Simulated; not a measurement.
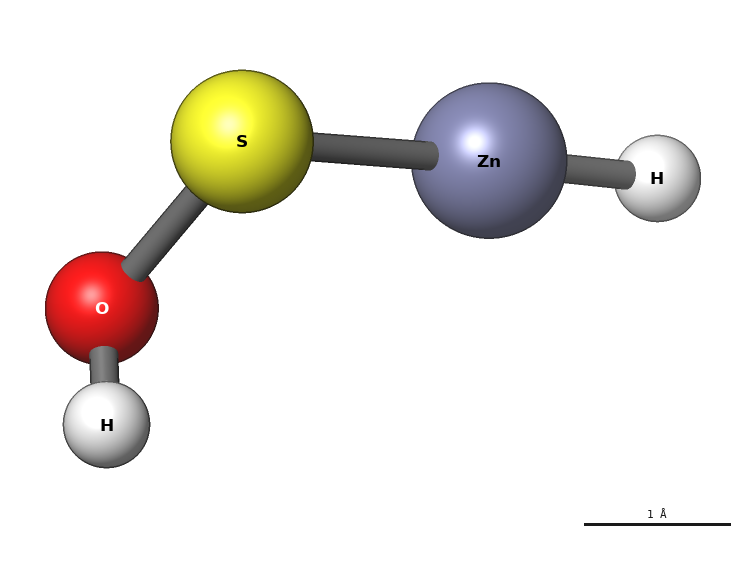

Ball-and-stick drawing of a structure. Every bond is drawn as one stick, whatever its order.

The geometry was computed by an optimisation with PBE0-D4/def2-TZVP. No frequency run is at hand to confirm it as a minimum.

What does the picture show?

Formula H2OSZn. SMILES: `O[S][ZnH]`. This geometry has C1 symmetry. Coordination: 1 O bent; 1 S bent; 1 Zn linear.

Timing: the PBE0-D4/def2-TZVP relaxation behind this (5 atoms in its input) took 42 s of wall time on 2 threads of Arm Neoverse V1. The host was shared, so the time is rough. The program was a development build.
